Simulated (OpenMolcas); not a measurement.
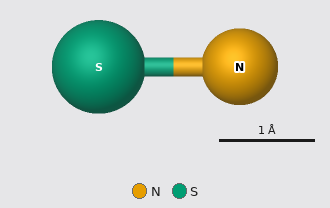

The structure (ball-and-stick view, seen at a tilt). Bond lengths as drawn: N–S 1.49 Å.

**Vibrational levels from the curve calculation, with input and output: NS**

The run: vibrational levels from the curve calculation of NS (Mononitrogen monosulfide), multiplicity 2. Method and program: MC-PDFT (tLSDA)/ANO-R1, sfX2C (OpenMolcas 26.06).

The geometry comes from this level: PBE0-D4/def2-TZVP.

**The input**
```
>>> EXPORT MOLCAS_PRINT=2

&VIBROT
  RoVibrational
  Atoms
  0 N 0 S
  Potential
  2.24499 -452.42021042
  2.35838 -452.50658436
  2.46987 -452.56222207
  2.58326 -452.59233149
  2.69475 -452.60816018
  2.80813 -452.61091945
  2.91963 -452.60545842
  3.03112 -452.59556209
  3.14450 -452.58289439
  3.28434 -452.56540819
  3.45253 -452.54356247
  3.64906 -452.51885377
  3.93063 -452.48697990
  4.49188 -452.43617289
  5.33470 -452.38282835
  6.45719 -452.34177398
  8.42251 -452.31628374
  Plot=2.24 8.42 0.1
  Grid
  199
  Range
  2.245 8.423
  Vibrations
  3
  Rotations
  0 3
  Orbital
  0
```

Command:
```bash
export MOLCAS_MEM=1860
pymolcas step12.input > step12.log
```

**Output**
```
--- Start Module: vibrot ---

                                              &VIBROT

                       available to each process: 1.9 GB of memory, 1 thread

 Vibration-Rotation spectrum for the NS   molecule.

 Rotational quantum number range   0  3
 Electronic angular momentum       0
 Vibrational quantum number range  0  2
 Mass of atom  14 N    25526.042375 au
 Mass of atom  32 S    58281.520426 au
 Reduced mass          17751.340218 au

 Statistics for numerical integration
 Number of steps           199
 Step length               0.006678
 Radial integration range  2.245000  8.423000 au
 logarithmic range         0.808706  2.130966

 Spectroscopic constants will be computed
 Matrix elements of operators will not be computed

 Potential read from input
       R(au)     E(au)
     2.244990 -452.420210
     2.358380 -452.506584
     2.469870 -452.562222
     2.583260 -452.592331
     2.694750 -452.608160
     2.808130 -452.610919
     2.919630 -452.605458
     3.031120 -452.595562
     3.144500 -452.582894
     3.284340 -452.565408
     3.452530 -452.543562
     3.649060 -452.518854
     3.930630 -452.486980
     4.491880 -452.436173
     5.334700 -452.382828
     6.457190 -452.341774
     8.422510 -452.316284
 A plot file of the potential will be generated
 Generating plot file:VIBPLT0

 Scaling parameter for potential:    1.000000

 extremum points
                        R(au)         Value
 Min point         2.777400   -452.611250
 Extrapolated value at infinity  -452.292810

 Eigenstates

  Vib. q.n.   Rot. q.n.    Energy
      0           0      0.003225
      1           0      0.009523
      2           0      0.015638
      0           1      0.003232
      1           1      0.009530
      2           1      0.015645
      0           2      0.003246
      1           2      0.009545
      2           2      0.015659
      0           3      0.003268
      1           3      0.009566
      2           3      0.015680

     Rotational constants for vibrational quantum number  0
     B= 7.954203E-01 cm-1     D= 9.881402E-07 cm-1
     Observed and computed term values (cm-1)
       1        1.590842E+00        1.590837E+00        4.874567E-06
       2        4.772484E+00        4.772486E+00       -2.708093E-06
       3        9.544902E+00        9.544901E+00        5.416186E-07

     Rotational constants for vibrational quantum number  1
     B= 7.853045E-01 cm-1     D= 1.089344E-06 cm-1
     Observed and computed term values (cm-1)
       1        1.570605E+00        1.570605E+00       -2.767031E-11
       2        4.711788E+00        4.711788E+00        1.537259E-11
       3        9.423497E+00        9.423497E+00       -3.051781E-12

     Rotational constants for vibrational quantum number  2
     B= 7.774305E-01 cm-1     D= 1.187373E-06 cm-1
     Observed and computed term values (cm-1)
       1        1.554856E+00        1.554856E+00        5.021161E-11
       2        4.664541E+00        4.664541E+00       -2.790035E-11
       3        9.328996E+00        9.328996E+00        5.574208E-12

     Rotational constants B(nv) and D(nv) in cm-1
       1        7.954203E-01        9.881402E-07
       2        7.853045E-01        1.089344E-06
       3        7.774305E-01        1.187373E-06

     Spectroscopic constants De= 9.388613E-07 cm-1  Betae= 9.961638E-08 cm-1
     Observed and computed D values
       0        9.881402E-07        9.886695E-07       -5.293232E-10
       1        1.089344E-06        1.088286E-06        1.058646E-09
       2        1.187373E-06        1.187902E-06       -5.293232E-10

     Spectroscopic constants Be,Alphae and Gammae
     Be= 8.013189E-01 cm-1    Alphae= 1.235770E-02 cm-1    Gammae= 1.120940E-03
     Observed and computed B values
       0        7.954203E-01        7.954203E-01       -3.330669E-16
       1        7.853045E-01        7.853045E-01        5.551115E-16
       2        7.774305E-01        7.774305E-01       -8.881784E-16

     Vibrational constants we  = 1.426966E+03 cm-1
                           wexe=-2.347450E+01 cm-1
                           weye= 7.297067E-01 cm-1
     Observed and computed band origins
       0        7.077057E+02        7.077057E+02       -1.728040E-11
       1        2.090094E+03        2.090094E+03       -1.155058E-10
       2        3.432102E+03        3.432102E+03       -1.364242E-10

     Spectroscopic constants for N S

     Range of J-values used in fit  0  3
     Range of v-values used in fit  0  2

     Re(a)                 1.4697
     De(ev)                8.6652
     D0(ev)                8.5775
     we(cm-1)        1.426966E+03
     wexe(cm-1)     -2.347450E+01
     weye(cm-1)      7.297067E-01
     Be(cm-1)        8.013189E-01
     Alphae(cm-1)    1.235770E-02
     Gammae(cm-1)    1.120940E-03
     Dele(cm-1)      9.388613E-07
     Betae(cm-1)     9.961638E-08

     Max deviation in term values is  4.88E-06 cm(-1)

     Term values(observed and computed) in cm(-1)

 J-value         0                     1                     2                     3

 v-value
     0    707.71    707.71      709.30    709.30      712.48    712.48      717.25    717.25
     1   2090.09   2090.09     2091.67   2091.67     2094.81   2094.81     2099.52   2099.52
     2   3432.10   3432.10     3433.66   3433.66     3436.77   3436.77     3441.43   3441.43

     observed G-values in cm(-1)

     v      G(v)     deltaG(v+1/2)
     0     707.71
                       1382.39
     1    2090.09
                       1342.01
     2    3432.10
--- Stop Module: vibrot /rc=_RC_ALL_IS_WELL_ ---

.##################.
.# Happy landing! #.
.##################.

    Timing: Wall=0.03 User=0.01 System=0.00
```

**Results in brief**

```csv
quantity,value
outcome,converged
total energy,−452.611250 hartree
hardware,"1 thread of Arm Neoverse V2, 24 GiB of memory available, shared host"
peak memory,0.094 GiB
```

Cost: the OpenMolcas run behind this (2 atoms in its input) took 0.18 s of wall time on one thread of Arm Neoverse V2. The machine was shared with other jobs, which can slow a run.
